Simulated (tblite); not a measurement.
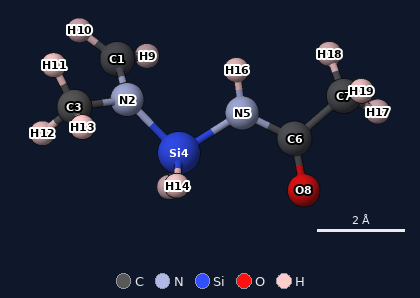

Figure 1. The structure as given in the input (ball-and-stick view, seen at a tilt; atoms are numbered from 1 in the order of the input).

# Geometry relaxation, with input and output: C4H11N2OSi

System: C4H11N2OSi, multiplicity 2, SMILES [CH2]N(C)[SiH2]NC(C)=O.
Method: GFN2-xTB geometry optimisation, gas phase (tblite 0.8.0).

It belongs to a series of runs on one base structure; here: H removed from sp3 C.

## Output
```
step      E/eV     max force
  0    -701.82433    3.464
  1    -702.03303    1.227
  2    -702.10232    1.042
  3    -702.14893    0.723
  4    -702.17643    0.427
  5    -702.19920    0.437
  6    -702.21149    0.331
  7    -702.22306    0.224
  8    -702.22950    0.169
  9    -702.23541    0.152
 10    -702.24023    0.156
 11    -702.24586    0.178
 12    -702.25170    0.182
 13    -702.25671    0.162
 14    -702.26004    0.103
 15    -702.26228    0.111
 16    -702.26429    0.118
 17    -702.26627    0.122
 18    -702.26777    0.088
 19    -702.26884    0.074
 20    -702.26988    0.087
 21    -702.27106    0.121
 22    -702.27220    0.093
 23    -702.27304    0.062
 24    -702.27362    0.051
 25    -702.27419    0.093
 26    -702.27488    0.100
 27    -702.27562    0.087
 28    -702.27635    0.087
 29    -702.27709    0.067
 30    -702.27793    0.098
 31    -702.27880    0.082
 32    -702.27952    0.059
 33    -702.28006    0.044
 34    -702.28055    0.071
 35    -702.28106    0.076
 36    -702.28160    0.055
 37    -702.28220    0.069
 38    -702.28293    0.083
 39    -702.28381    0.086
 40    -702.28477    0.067
 41    -702.28578    0.075
 42    -702.28693    0.076
 43    -702.28846    0.116
 44    -702.29029    0.123
 45    -702.29187    0.092
 46    -702.29295    0.074
 47    -702.29377    0.078
 48    -702.29471    0.094
 49    -702.29579    0.103
 50    -702.29669    0.091
 51    -702.29762    0.056
 52    -702.29827    0.055
 53    -702.29870    0.059
 54    -702.29946    0.050
 55    -702.30000    0.050
 56    -702.30039    0.038
 57    -702.30068    0.043
 58    -702.30095    0.048
 59    -702.30120    0.036
 60    -702.30138    0.028
 61    -702.30150    0.025
 62    -702.30162    0.030
 63    -702.30179    0.037
 64    -702.30202    0.037
 65    -702.30224    0.031
 66    -702.30240    0.032
 67    -702.30252    0.028
 68    -702.30265    0.025
 69    -702.30277    0.026
 70    -702.30286    0.024
 71    -702.30293    0.025
 72    -702.30300    0.020
 73    -702.30310    0.031
 74    -702.30320    0.029
 75    -702.30329    0.023
 76    -702.30338    0.024
 77    -702.30349    0.024
 78    -702.30363    0.034
 79    -702.30377    0.026
 80    -702.30388    0.026
 81    -702.30401    0.027
 82    -702.30421    0.043
 83    -702.30453    0.061
 84    -702.30491    0.053
 85    -702.30530    0.056
 86    -702.30563    0.059
 87    -702.30612    0.070
 88    -702.30667    0.082
 89    -702.30730    0.051
 90    -702.30750    0.055
 91    -702.30765    0.039
 92    -702.30777    0.027
 93    -702.30802    0.032
 94    -702.30828    0.038
 95    -702.30857    0.042
 96    -702.30878    0.032
 97    -702.30896    0.032
 98    -702.30913    0.030
 99    -702.30933    0.034
100    -702.30950    0.039
101    -702.30964    0.029
102    -702.30974    0.050
103    -702.30991    0.030
104    -702.31011    0.032
105    -702.31057    0.046
106    -702.31070    0.032
107    -702.31088    0.028
108    -702.31101    0.029
109    -702.31116    0.031
110    -702.31128    0.033
111    -702.31136    0.039
112    -702.31146    0.020
113    -702.31157    0.019
114    -702.31171    0.028
115    -702.31191    0.027
116    -702.31205    0.020
117    -702.31213    0.025
118    -702.31218    0.012
119    -702.31224    0.009
```

## Trajectory as extended XYZ (Å, eV, eV/Å), 6 of the 120 frames kept, from step=0 to step=119
```
19
Properties=species:S:1:pos:R:3:forces:R:3 step=0 energy=-701.82433
C    -2.0291    1.1848   -0.3864    0.4060  -1.8670   0.4050
N    -1.6113   -0.2173   -0.1921   -2.2250   2.6510  -0.1520
C    -2.7772   -1.0916   -0.0843   -0.2000   0.1240   0.0560
Si   -0.0926   -0.8180   -0.7519   -0.1440  -0.7120  -0.4380
N     1.0293    0.0938    0.2012    0.1880  -0.4060  -0.5650
C     2.3746    0.0140   -0.0027    0.6700  -0.0080   0.1330
C     3.1692    0.8882    0.9399    0.1500   0.2330   0.3430
O     2.9448   -0.6945   -0.8220   -1.3770   0.5180   0.5870
H    -1.3354    1.9425   -0.7349   -0.0890  -0.6630   0.2100
H    -3.0624    1.5028   -0.1787    0.9180  -0.6440  -0.1200
H    -3.5370   -0.6778    0.6000    0.3570   0.1290  -0.2440
H    -3.2635   -1.2302   -1.0655    0.2000   0.0300   0.2660
H    -2.5334   -2.0766    0.3186    0.3480   0.1610  -0.1900
H    -0.0056   -2.2604   -0.3955   -0.0680   0.4920  -0.1370
H     0.0138   -0.5144   -2.1843    0.2380  -0.1020   0.0670
H     0.6008    0.6698    0.9156    0.6520   0.0740  -0.0340
H     4.0703    1.2474    0.4412   -0.0380  -0.1720   0.1210
H     2.5836    1.7467    1.2656    0.0370  -0.0310   0.0370
H     3.4514    0.2999    1.8265   -0.0240   0.1930  -0.3430
19
Properties=species:S:1:pos:R:3:forces:R:3 step=24 energy=-702.27362
C    -1.9797    1.1331   -0.2986    0.0160  -0.0090  -0.0260
N    -1.6812   -0.2052   -0.2947   -0.0070  -0.0260  -0.0060
C    -2.7950   -1.0986   -0.1040   -0.0150  -0.0200   0.0070
Si   -0.1199   -0.8034   -0.7774   -0.0110   0.0400   0.0290
N     0.9616    0.1637    0.2019    0.0160   0.0260   0.0310
C     2.2967    0.0592    0.0196    0.0130   0.0090   0.0030
C     3.1647    0.8959    0.9351   -0.0030  -0.0080  -0.0020
O     2.7425   -0.6893   -0.8249   -0.0180  -0.0070   0.0130
H    -1.2357    1.8131   -0.6583   -0.0150   0.0290   0.0160
H    -2.9991    1.4490   -0.1963    0.0330  -0.0290  -0.0070
H    -3.4954   -0.6752    0.6161   -0.0050   0.0160   0.0220
H    -3.3336   -1.2739   -1.0396    0.0120   0.0270  -0.0310
H    -2.4425   -2.0550    0.2717    0.0130  -0.0350  -0.0160
H    -0.0885   -2.2070   -0.3871    0.0220   0.0070   0.0030
H     0.2133   -0.5306   -2.1746   -0.0330  -0.0150  -0.0260
H     0.6203    0.7794    0.9225    0.0090   0.0280   0.0250
H     4.0809    1.1757    0.4211   -0.0250  -0.0290  -0.0090
H     2.6458    1.7877    1.2781    0.0050  -0.0120  -0.0240
H     3.4350    0.2907    1.7999   -0.0070   0.0070  -0.0030
19
Properties=species:S:1:pos:R:3:forces:R:3 step=48 energy=-702.29471
C    -2.0237    1.1176   -0.2566   -0.0310  -0.0200   0.0000
N    -1.6989   -0.2156   -0.2725    0.0500   0.0210  -0.0020
C    -2.7979   -1.1392   -0.1746    0.0150   0.0070   0.0070
Si   -0.1031   -0.7480   -0.7052    0.0540  -0.0630  -0.0440
N     0.9329    0.3052    0.2396   -0.0050  -0.0280   0.0050
C     2.2460    0.0622    0.0708   -0.0170  -0.0110   0.0000
C     3.2186    0.8701    0.8932   -0.0080  -0.0210  -0.0070
O     2.5824   -0.8056   -0.7129    0.0010   0.0180  -0.0090
H    -1.2765    1.8219   -0.5644   -0.0680  -0.0150   0.0270
H    -3.0573    1.3988   -0.2331   -0.0020   0.0160  -0.0010
H    -3.4620   -0.8536    0.6424   -0.0110   0.0280   0.0230
H    -3.3838   -1.1585   -1.0981    0.0070   0.0200  -0.0270
H    -2.4206   -2.1399    0.0125    0.0180  -0.0190  -0.0070
H     0.0365   -2.1202   -0.2347   -0.0490   0.0320  -0.0410
H     0.1892   -0.5059   -2.1236    0.0050  -0.0250   0.0810
H     0.6199    0.9738    0.9241    0.0250   0.0400  -0.0230
H     4.1554    0.9729    0.3512   -0.0190   0.0090   0.0140
H     2.8144    1.8498    1.1379    0.0320  -0.0340  -0.0070
H     3.4188    0.3233    1.8143    0.0000   0.0440   0.0120
19
Properties=species:S:1:pos:R:3:forces:R:3 step=71 energy=-702.30293
C    -2.0767    1.1148   -0.2238    0.0070  -0.0070   0.0070
N    -1.7025   -0.2037   -0.2656    0.0020  -0.0070   0.0070
C    -2.7871   -1.1493   -0.2110   -0.0040   0.0030  -0.0020
Si   -0.0996   -0.7307   -0.6799    0.0080  -0.0030   0.0010
N     0.9400    0.3355    0.2468    0.0070  -0.0020   0.0020
C     2.2446    0.0464    0.0938    0.0060  -0.0080   0.0020
C     3.2452    0.8607    0.8738   -0.0020   0.0050   0.0100
O     2.5528   -0.8691   -0.6465   -0.0030  -0.0040  -0.0160
H    -1.3511    1.8605   -0.4741    0.0000  -0.0040   0.0040
H    -3.1205    1.3578   -0.2219    0.0090   0.0080   0.0050
H    -3.4376   -0.9268    0.6374   -0.0060   0.0020  -0.0070
H    -3.3875   -1.1053   -1.1245   -0.0040  -0.0100   0.0000
H    -2.3967   -2.1571   -0.1031    0.0020   0.0130  -0.0040
H     0.0071   -2.0992   -0.1980    0.0040   0.0000   0.0010
H     0.2214   -0.5235   -2.0938   -0.0070   0.0040  -0.0010
H     0.6494    1.0627    0.8792   -0.0080   0.0060  -0.0080
H     4.1932    0.8783    0.3430   -0.0010  -0.0090   0.0060
H     2.8926    1.8749    1.0394   -0.0130   0.0150  -0.0150
H     3.4031    0.3823    1.8393    0.0040   0.0000   0.0090
19
Properties=species:S:1:pos:R:3:forces:R:3 step=95 energy=-702.30857
C    -2.0492    1.1043   -0.1125    0.0000  -0.0080   0.0060
N    -1.6944   -0.2148   -0.2315    0.0020  -0.0060  -0.0180
C    -2.7895   -1.1493   -0.2549    0.0030  -0.0030  -0.0080
Si   -0.1049   -0.7483   -0.6870    0.0070   0.0100   0.0090
N     0.9465    0.3273    0.2086    0.0010  -0.0010  -0.0060
C     2.2531    0.0275    0.0845   -0.0110   0.0010   0.0330
C     3.2289    0.8828    0.8540   -0.0020   0.0110   0.0060
O     2.5753   -0.9144   -0.6138   -0.0040   0.0300  -0.0120
H    -1.3131    1.8537   -0.3156   -0.0100   0.0070  -0.0040
H    -3.0875    1.3639   -0.0744   -0.0090   0.0040   0.0020
H    -3.4853   -0.9354    0.5583   -0.0060   0.0060  -0.0080
H    -3.3351   -1.0922   -1.2014   -0.0130   0.0230   0.0010
H    -2.4119   -2.1610   -0.1430    0.0050  -0.0180   0.0150
H     0.0088   -2.1170   -0.2103    0.0020  -0.0210   0.0150
H     0.1949   -0.5541   -2.1082    0.0030  -0.0040  -0.0140
H     0.6540    1.0842    0.8048    0.0160  -0.0170   0.0040
H     4.2283    0.7540    0.4475   -0.0070  -0.0080   0.0230
H     2.9422    1.9314    0.8081    0.0150  -0.0180  -0.0040
H     3.2290    0.5666    1.8974    0.0090   0.0110  -0.0400
19
Properties=species:S:1:pos:R:3:forces:R:3 step=119 energy=-702.31224
C    -2.0504    1.0920   -0.0459    0.0010  -0.0040   0.0010
N    -1.6968   -0.2217   -0.2208    0.0000   0.0030   0.0030
C    -2.7962   -1.1484   -0.3037    0.0020   0.0010   0.0020
Si   -0.1057   -0.7603   -0.6646   -0.0010   0.0030  -0.0020
N     0.9504    0.3191    0.2190   -0.0030   0.0030  -0.0020
C     2.2581    0.0354    0.0698    0.0000   0.0030  -0.0070
C     3.2351    0.8961    0.8318   -0.0020   0.0010   0.0000
O     2.5806   -0.8880   -0.6521   -0.0010   0.0020   0.0080
H    -1.3193    1.8531   -0.2210   -0.0020  -0.0070   0.0010
H    -3.0877    1.3474    0.0307    0.0040  -0.0030  -0.0080
H    -3.5148   -0.9534    0.4942   -0.0010   0.0030  -0.0030
H    -3.3140   -1.0563   -1.2632   -0.0020   0.0040   0.0050
H    -2.4299   -2.1667   -0.2102    0.0080   0.0000   0.0010
H     0.0153   -2.1221   -0.1636   -0.0030  -0.0080  -0.0040
H     0.1904   -0.5965   -2.0911    0.0000   0.0050   0.0010
H     0.6633    1.0648    0.8312    0.0020  -0.0040   0.0060
H     4.2520    0.6274    0.5612   -0.0040  -0.0070  -0.0040
H     3.0641    1.9473    0.6088   -0.0020  -0.0040  -0.0010
H     3.0958    0.7400    1.9000    0.0030   0.0080   0.0040
```

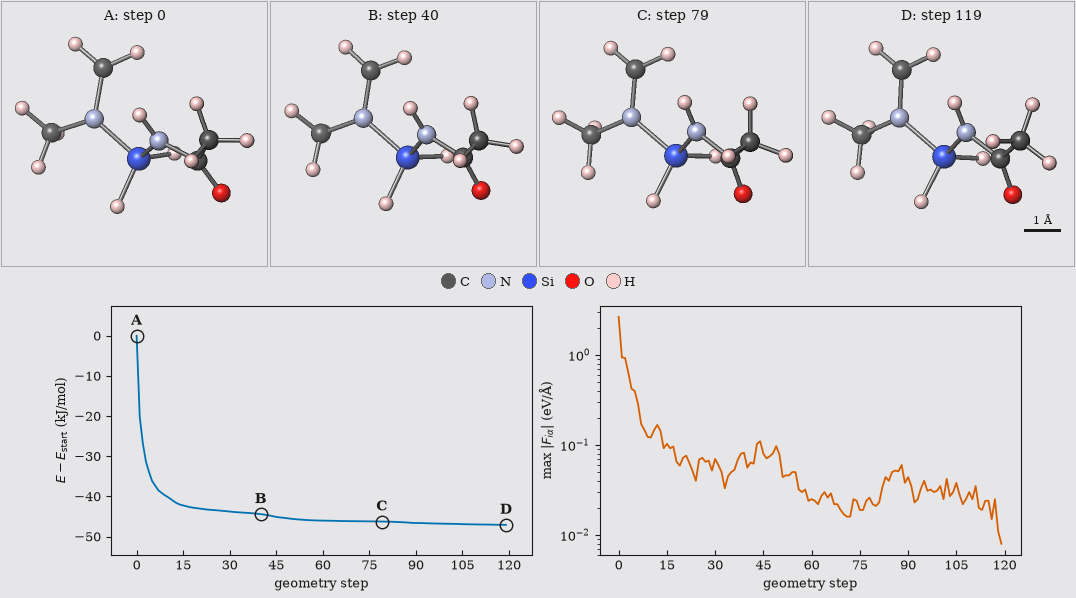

Figure 2. Frames of the relaxation (ball-and-stick view, seen at a tilt) above the curves, on which the letters mark them (steps are counted from 0).

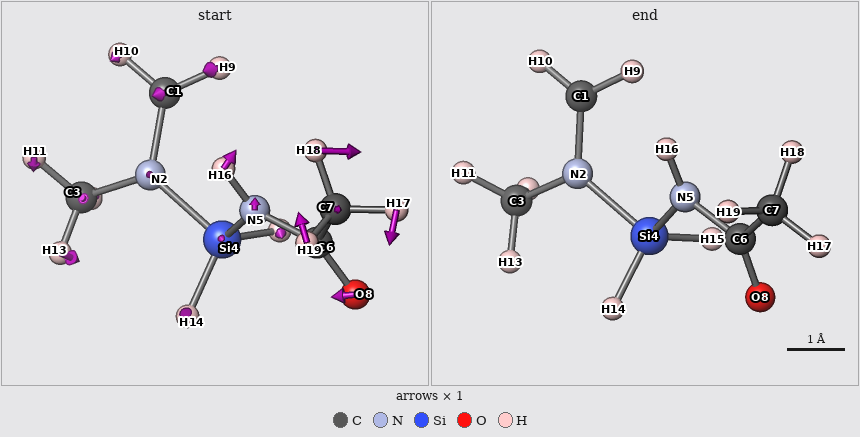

Figure 3. Before (left) and after (right) the relaxation, at one scale (ball-and-stick view, seen at a tilt). The pink arrows give the displacements, at true length. The atom that moves furthest after the best rigid fit is H18 (0.85 Å). By element the largest moves are H 0.85 Å, O 0.45 Å, C 0.34 Å, N 0.24 Å, Si 0.11 Å. Distances before and after: C1–N2 1.476 → 1.372 Å, Si4–H14 1.488 → 1.456 Å, C1–H10 1.101 → 1.071 Å, N2–C3 1.461 → 1.440 Å. Among the angles that change: Si4–N5–H16 114.4° → 126.3°, Si4–N5–C6 121.8° → 113.6°, N5–C6–O8 126.4° → 118.9°. After 119 geometry steps the energy has fallen by 47.1 kJ/mol. Largest force component: 2.7 eV/Å at the start, 0.008 eV/Å at the end. (Atoms are counted from 1 in the order of the input.)

This output came from the following input.

## The input
```
{"job": {"kind": "relax", "xc": "GFN2-xTB", "basis": "xTB"}, "charge": 0, "multiplicity": 2}
C     -2.029100     1.184800    -0.386400
N     -1.611300    -0.217300    -0.192100
C     -2.777200    -1.091600    -0.084300
Si    -0.092600    -0.818000    -0.751900
N      1.029300     0.093800     0.201200
C      2.374600     0.014000    -0.002700
C      3.169200     0.888200     0.939900
O      2.944800    -0.694500    -0.822000
H     -1.335400     1.942500    -0.734900
H     -3.062400     1.502800    -0.178700
H     -3.537000    -0.677800     0.600000
H     -3.263500    -1.230200    -1.065500
H     -2.533400    -2.076600     0.318600
H     -0.005600    -2.260400    -0.395500
H      0.013800    -0.514400    -2.184300
H      0.600800     0.669800     0.915600
H      4.070300     1.247400     0.441200
H      2.583600     1.746700     1.265600
H      3.451400     0.299900     1.826500
```

The first line tells a small driver script what to run in tblite; the rest is the geometry in Å.

Run as:
```bash
OMP_NUM_THREADS=1 python <driver script> task.json out
```

## Summary

| quantity | value |
| --- | --- |
| outcome | converged |
| total energy | −702.3122 eV |
| hardware | 1 CPU thread, shared host |
| wall time | 1.4 s |
| peak memory | 0.18 GiB |

Hardware: one thread of Arm Neoverse N1. The machine was shared with other jobs.
